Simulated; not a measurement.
# BGeH6O2P: vertical spin-state energies, by script

Which spin state of BGeH6O2P lies lowest at this geometry? Wanted for BGeH6O2P: vertical spin-state energies.

Program: the Python package of the program. Level of theory: PBE0/def2-TZVP. These are calculated values, not measurements.

### Step 1. Starting point

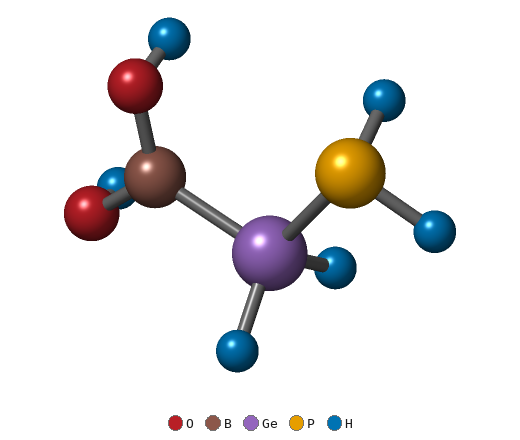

The structure that the script starts from, seen from a chosen angle (oxygen red, boron brown, germanium purple, phosphorus amber, hydrogen blue).

The script holds or builds the structure itself.

### Step 2. The code

Input file spin.py:

```python
# -*- coding: utf-8 -*-
"""Vertical spin-state energies of BGeH6O2P."""

import dft as az

GEOMETRY = """
O    -2.05410   -1.43870   -0.67620
B    -1.24000   -0.45440    0.03080
O    -1.88050    0.64210    0.75140
Ge    0.77180   -0.61660    0.02100
P     1.67890    1.09960    1.22570
H    -2.15470   -1.06970   -1.58970
H    -1.94740    1.37270    0.08610
H     1.28400   -0.54720   -1.44010
H     1.18600   -1.96980    0.65300
H     1.33800    2.10150    0.23050
H     3.01810    0.88050    0.70740
"""

mol = az.Crystal.molecule()
for line in GEOMETRY.strip().splitlines():
    symbol, *xyz = line.split()
    mol = mol.atom(symbol, [float(v) for v in xyz])

base = (
    mol.calculation()
    .basis(gaussian="def2-TZVP")
    .functional("PBE0")
)
found = {}
for unpaired in [0, 2, 4]:
    rep = base.spin("collinear", total=unpaired).run(threads=1, pin="off").report
    s = unpaired / 2
    found[unpaired] = rep["free_energy_ev"]
    print(f"2S+1 = {unpaired + 1}: E = {found[unpaired]:.5f} eV, <S^2> = {abs(rep['mean_field']['state']['spin_squared']):.3f} (pure state {s * (s + 1):.2f})")
lowest = min(found, key=found.get)
for unpaired, e in found.items():
    print(f"multiplicity {unpaired + 1}: {96.485332 * (e - found[lowest]):.1f} kJ/mol above the lowest")
```

### Step 3. Launch

Started as:

```console
$ python spin.py
```

What it wrote:

```text
2S+1 = 1: E = -70662.92265 eV, <S^2> = 0.000 (pure state 0.00)
2S+1 = 3: E = -70659.04455 eV, <S^2> = 2.006 (pure state 2.00)
2S+1 = 5: E = -70653.73090 eV, <S^2> = 6.013 (pure state 6.00)
multiplicity 1: 0.0 kJ/mol above the lowest
multiplicity 3: 374.2 kJ/mol above the lowest
multiplicity 5: 886.9 kJ/mol above the lowest
```

It took 2.5 min on 1 thread of Arm Neoverse V2, shared host; peak memory 1.2 GiB.

### Step 4. What each run gave

The 3 runs, in the order started:

| run | 2S+1 | energy from run 1 (eV) | <S²> | SCF cycles | CPU time (s) |
| --- | --- | --- | --- | --- | --- |
| 1 | 1 | 0.0000 | 0.00 | 19 | 23 |
| 2 | 3 | 3.8781 | 2.01 | 40 | 40 |
| 3 | 5 | 9.1918 | 6.01 | 57 | 88 |

### Step 5. Results

```
        quantity             value
   runs compared                 3
          lowest  run 1 (2S+1 = 1)
next above it by          3.878 eV
```

In order: multiplicity 1 (+0.00 eV), multiplicity 3 (+3.88 eV) and multiplicity 5 (+9.19 eV), all at the one geometry. The geometry is a force-field or estimated start, not a minimum of this method, and the basis set is short of its limit. All parts are taken at fixed geometry, without zero-point energy.
